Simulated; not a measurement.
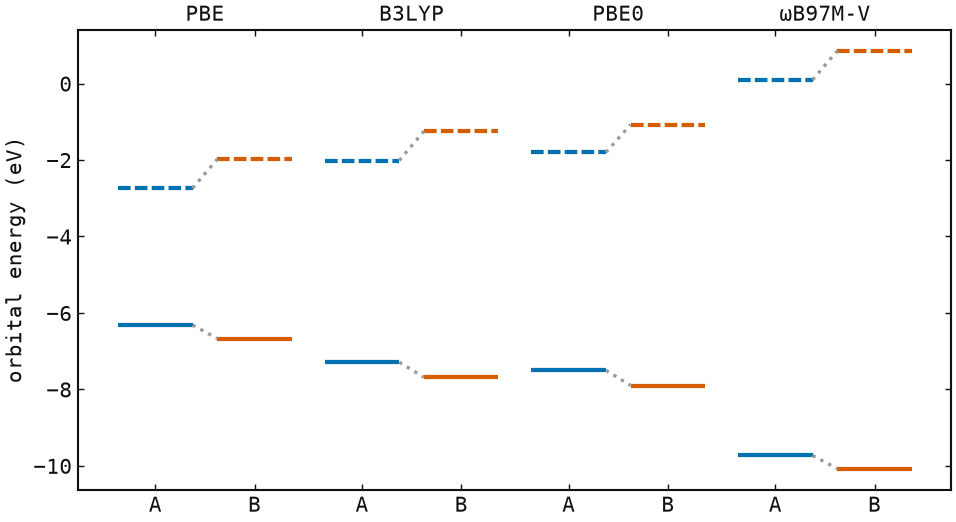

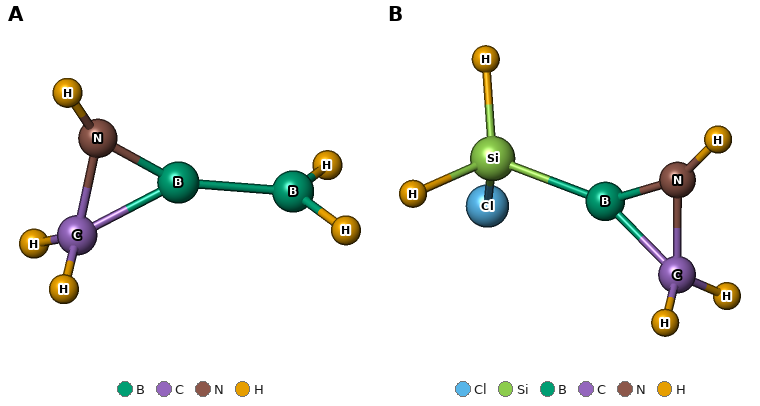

One change: A, CH₅B₂N (SMILES BB1CN1), becomes B, CH₅BClNSi (SMILES Cl[SiH2]B1CN1). BH₂ on B is replaced by SiH₂Cl (bound through Si). HOMO (solid) and LUMO (dashed) computed in def2-TZVPP at PBE0-D4/def2-TZVP geometries, both minima by their frequencies, gas phase. Empty levels above zero depend strongly on the basis.

What does the change do to HOMO and LUMO?

PBE: the HOMO falls by 0.35 eV, the LUMO rises by 0.76 eV, and the separation goes from 3.58 to 4.70 eV. B3LYP: the HOMO falls by 0.40 eV, the LUMO rises by 0.77 eV, and the separation goes from 5.28 to 6.44 eV. PBE0: the HOMO falls by 0.40 eV, the LUMO rises by 0.73 eV, and the separation goes from 5.70 to 6.83 eV. ωB97M-V: the HOMO falls by 0.34 eV, the LUMO rises by 0.76 eV, and the separation goes from 9.82 to 10.93 eV.

Do the functionals agree on the effect?

They agree on the direction for both levels; the HOMO shift lies between −0.40 and −0.34 eV and the LUMO shift between 0.73 and 0.77 eV, while the separations themselves differ by up to 6.2 eV between functionals.

Caveats: one conformer of each flexible molecule.
